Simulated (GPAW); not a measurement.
# Transmission: alkanediamine-2 between two Au chains

The transmission of alkanediamine-2 between two Au chains, at zero bias (PBE in GPAW, DZP basis). The scale is logarithmic. The atoms stand where they were built, without relaxation. Spin–orbit coupling is left out. Both spins are treated alike.

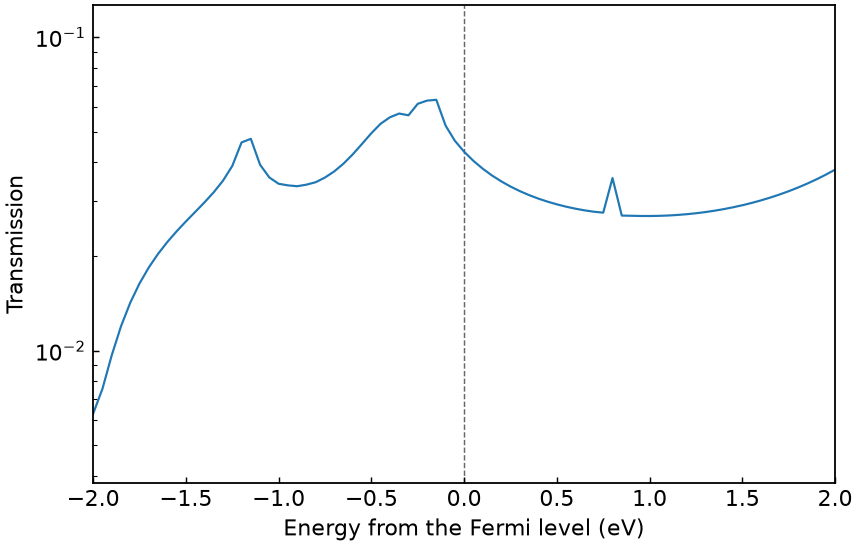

At the Fermi level the lead offers one channel for each spin, of which 0.0432 gets through. That makes a conductance of 0.0432 G₀ (G₀ = 2e²/h). Over the window the transmission spans 1.0 powers of ten, from 0.0063 at −2.0 eV to 0.063 at −0.1 eV. The leads are straight, evenly spaced chains, which a free chain of such atoms needn't be. Semilocal functionals put molecular levels too close to the Fermi level, which as a rule makes such conductances too large.

Unless a measurement is named, the values are calculated.

Run time: 59 s on 1 thread of AMD EPYC 7B13 (Zen 3), shared host (GPAW, transmission, PBE, LCAO, H4Au5CN, 22 atoms, k-mesh 1×1×3, basis dzp, transverse mesh 1×1).
